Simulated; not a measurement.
Single-point calculation of SiNCl$_{2}$O (charge +1)

System: SiNCl$_{2}$O, charge +1.
Method: CCSD(T)/def2-SVP, RHF.

The geometry comes from this level: GFN2-xTB.

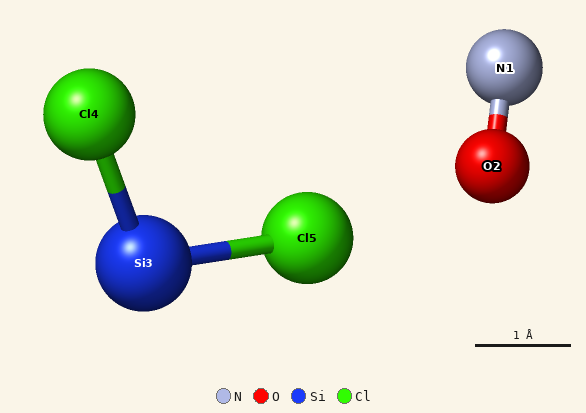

The structure (ball-and-stick view, seen at a tilt; atoms are numbered from 1 in the order of the input). Bond lengths as drawn: Cl–Si 1.97 to 2.03 Å and N–O 1.11 Å.

**Input file**
```yaml
crystal:
  periodic: [false, false, false]
  atoms:
    - {symbol: "N", position_ang: [0.072200, -2.477420, -1.216550]}
    - {symbol: O, position_ang: [0.069940, -2.231130, -0.135330]}
    - {symbol: Si, position_ang: [-0.385520, 1.871160, 1.012140]}
    - {symbol: Cl, position_ang: [0.572640, 2.966120, -0.311700]}
    - {symbol: Cl, position_ang: [-0.329260, -0.128730, 0.651440]}
basis:
  gaussian:
    orbitals: def2-SVP
total_charge: 1
correlation:
  method: ccsd_t
  frozen_orbitals: {Cl: 5, "N": 1, O: 1, Si: 5}
scf:
  omitted_lower_state_checks: [cluster_reference, increment]
```

Hardware: 1 thread of Intel Xeon @ 2.70GHz, 189 GiB of memory available, shared host.

Run as:
```bash
dft run input.yaml --threads 1 --pin off --max-ram 2610MiB --events-out events.jsonl --progress --plain --runs-dir runs
```

**Output**
```
Functional definition: HF
  name "HF"
  exchange = exact_x
  correlation = 0
these checks for a lower state are left out or cut short: cluster_reference, increment
759 factors; integrals over basis functions are off by at most 1.5e-3 eV
mean field evaluation 1: about -36361.5988 eV, gradient 3.2e1 eV
mean field evaluation 2: about -36362.1131 eV, gradient 3.4e1 eV
mean field evaluation 4: about -36364.5388 eV, gradient 5.9e0 eV
mean field evaluation 8: about -36364.6373 eV, gradient 1.9e-1 eV
mean field -36364.63765501 eV, -1336.3757849848 hartree, gradient 3.7e-6 eV, S^2 0.000000; 0 other end points of the search recorded, 0 dependent functions left out; unrestricted orbitals would lower it
17 core orbitals not correlated: weight in the atoms' cores, before any rotation towards them, 1.000 or more for the frozen orbitals, at most 0.000 for the correlated occupied ones
reference -36364.63765501 eV, -1336.3757849848 hartree; 14, 14 occupied and 51, 51 virtual orbitals, 759 factors
second order -19.36295831 eV of doubles, -0.00000000 eV of singles
cycle   1  -18.94062242 eV  change    4.2e-1 eV  update   2.0e-1
cycle   2  -19.46031481 eV  change   -5.2e-1 eV  update   2.0e-1
cycle   3  -19.84417640 eV  change   -3.8e-1 eV  update   7.3e-2
cycle   4  -19.95507004 eV  change   -1.1e-1 eV  update   2.9e-2
cycle   5  -19.94436884 eV  change    1.1e-2 eV  update   1.8e-2
cycle   6  -19.94298281 eV  change    1.4e-3 eV  update   1.4e-2
cycle   7  -19.94814404 eV  change   -5.2e-3 eV  update   9.1e-3
cycle   8  -19.94958109 eV  change   -1.4e-3 eV  update   5.6e-3
cycle   9  -19.94724837 eV  change    2.3e-3 eV  update   2.9e-3
cycle  10  -19.94609238 eV  change    1.2e-3 eV  update   9.8e-4
cycle  11  -19.94743831 eV  change   -1.3e-3 eV  update   5.3e-4
cycle  12  -19.94720449 eV  change    2.3e-4 eV  update   2.9e-4
cycle  13  -19.94701035 eV  change    1.9e-4 eV  update   1.9e-4
cycle  14  -19.94708101 eV  change   -7.1e-5 eV  update   7.0e-5
cycle  15  -19.94708064 eV  change    3.7e-7 eV  update   5.2e-5
cycle  16  -19.94703750 eV  change    4.3e-5 eV  update   3.1e-5
cycle  17  -19.94701608 eV  change    2.1e-5 eV  update   2.5e-5
perturbative correction -0.79357743 eV, -0.0291634327 hartree
Total energy: -36385.37824852 eV, -1337.1379877379 hartree
Checks for a lower state left out: cluster_reference, increment
```

**Key numbers**

```json
{"quantity": "outcome", "value": "converged"}
{"quantity": "total energy", "value": "−1337.137988 hartree"}
{"quantity": "SCF energy", "value": "−1336.375785 hartree"}
{"quantity": "MP2 energy", "value": "−1337.087361 hartree"}
{"quantity": "CCSD energy", "value": "−1337.108824 hartree"}
{"quantity": "correlation energy", "value": "−0.762203 hartree"}
{"quantity": "(T) correction", "value": "−0.029163 hartree"}
{"quantity": "basis functions", "value": "82"}
{"quantity": "T1 diagnostic", "value": "0.027"}
{"quantity": "SCF solution under orbital rotations", "value": "stable within restricted orbitals"}
{"quantity": "wall time", "value": "6.6 s"}
{"quantity": "peak memory", "value": "0.22 GiB"}
```
